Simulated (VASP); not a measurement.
**Run report: LiH, single-point calculation**

System: LiH (I4/mmm, 2 atoms in the cell).
Method: DFT, plane waves, PAW, settings varied from a PBE run (VASP 6.6.1).

The structure was built on a prototype by a generator. The geometry comes from this level: r2SCAN (a point of a series of strains).

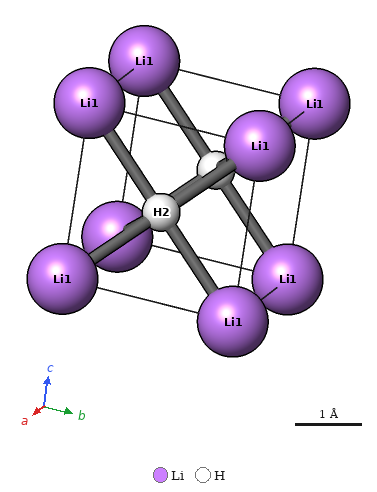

Figure 1. The input geometry (ball-and-stick view of the reduced cell, seen slightly off an axis; atoms are numbered from 1 in the order of the input). An atom can appear more than once, as a periodic image.

**INCAR**
```
ENCUT = 520.000000
SIGMA = 0.020000
EDIFF = 1.00e-07
GGA = PE
PREC = Accurate
IBRION = -1
ISIF = 2
ISMEAR = -1
NBANDS = 9
NSW = 0
LASPH = .TRUE.
LCHARG = .FALSE.
LWAVE = .FALSE.
LREAL = .FALSE.
NELM = 76
ISPIN = 2
MAGMOM = 1.0
```

**KPOINTS**
```
KPOINTS created by Atomic Simulation Environment
0
Gamma
10 10 10
0 0 0
```

**POSCAR**
```
Li H
 1.0000000000000000
     0.0000000000000000    2.0029948411000000    2.0029948411000000
     1.9729499184999999    0.0000000000000000    2.0029948411000000
     1.9729499184999999    2.0029948411000000    0.0000000000000000
 Li  H
   1   1
Cartesian
  0.0000000000000000  0.0000000000000000  0.0000000000000000
  1.9729499184999999  2.0029948411000000  2.0029948411000000
```

Hardware: 1 CPU thread, shared host.

Launched with:
```bash
mpirun -np 1 vasp_std
```

**What the run reported**

- outcome: refused by the program
- space group (tolerance 0.01 Å): I4/mmm (139)

**Diagnosis**

Some settings of this run were drawn to be unusual or wrong (NELM = 76; ISPIN = 2; MAGMOM = 1.0). The program refused the input: “ERROR: You have set 1 value(s) for MAGMOM; however for spin-polarized calculations (ISPIN=2), MAGMOM has to be a list of NIONS values. NIONS=2 in your calculation. ----> I REFUSE TO CONTINUE WITH THIS SICK JOB ... BYE!!! <----”

Timing: the VASP run behind this (2 atoms in its input) lasted 0.9 s of wall time on one MPI rank of Intel Xeon Platinum 8488C. The machine was shared with other jobs, which can slow a run.
